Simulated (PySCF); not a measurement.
# C4H5FO2Si (SMILES O=C1OCC=C1[SiH2]F): what the fields show

```xyz
13

O     0.3898    2.0433    1.2713
C    -0.2334    1.1740    0.7283
O    -1.5874    1.1323    0.6984
C    -2.0167   -0.0096   -0.0117
C    -0.7584   -0.6935   -0.4351
C     0.2957    0.0002   -0.0008
Si    2.1425   -0.2715   -0.1658
F     2.2695   -1.6398   -1.0146
H    -2.6324   -0.6337    0.6466
H    -2.6323    0.3038   -0.8629
H    -0.7636   -1.6054   -1.0021
H     2.7604   -0.5534    1.1181
H     2.7619    0.7537   -0.9875
```

Geometry: GFN2-xTB.

Computed with PySCF, PBE0/pcSseg-1, SCF density, gas phase, non-relativistic.

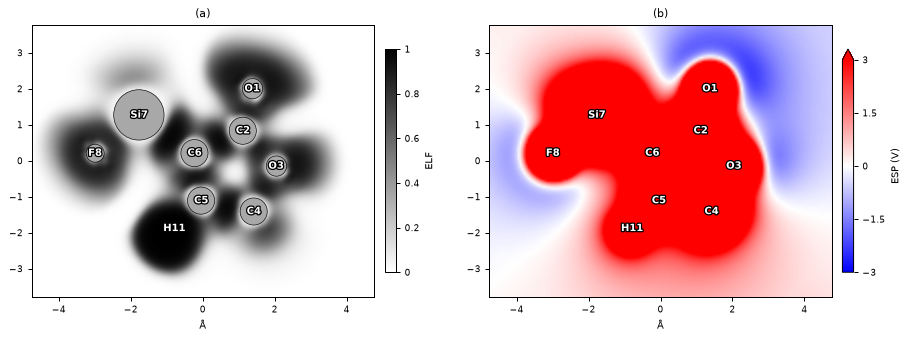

Figure 1. (a) ELF; (b) molecular electrostatic potential on the plane of atoms O3, C4 and C5. Grey discs cover the atomic cores in the ELF map.

What do the fields say about this system?

Answer. Atoms in the plane: O, C, Si, F and H.
C–O (1.20 Å): the ELF peaks at about 0.85 between the atoms; a multiple bond.
C–C (1.33 Å): the ELF peaks at about 0.90 between the atoms: a short, multiple covalent bond.
Si–F (1.62 Å): the ELF peaks at about 0.85 in the valence shell of F, 0.6 Å from its nucleus, and is about 0.50 at the midpoint.
C–Si (1.87 Å): the ELF peaks at about 1 between the atoms; localised, covalent bonding.
C–H (1.07 Å): the ELF climbs to about 1 towards the hydrogen, as it does in any bond to H (a covalent bond by its length).
The ELF also peaks beside F8, O3 and O1, away from the bonds: lone-pair regions.
In this plane, outside the dense part of the molecule, the potential is most negative (−2.3 V) near O1.

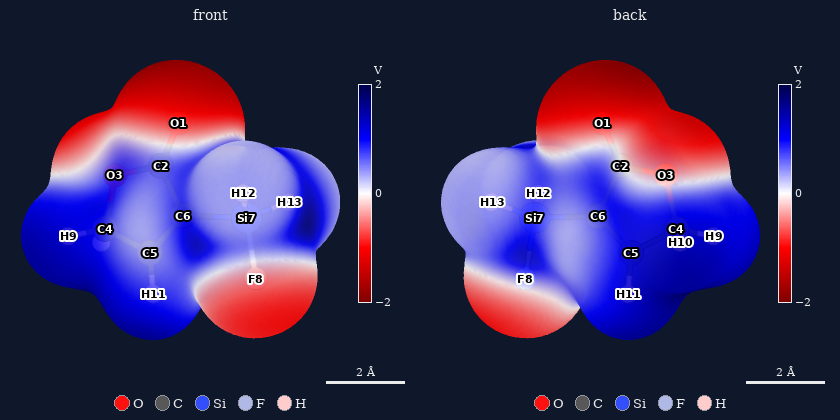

Figure 2. The electrostatic potential painted on the density surface at 0.002 e/bohr³, seen from the front and from behind; red is negative and blue positive.

Where is the surface potential most negative and most positive?

Answer. The most negative region (about −1.9 V) lies over O1, the most positive (about +1.8 V) over C4 and C5. O1 is a likely acceptor of a hydrogen bond.

How polar is the molecule by this calculation?

Answer. Its dipole moment is 3.68 D.

Cost: the PBE0/pcSseg-1 NMR shielding run behind this (13 atoms in its input) took 29 s (wall time) on one thread of Arm Neoverse V1, with a peak memory of 0.75 GiB. The host was shared, so the time is rough.
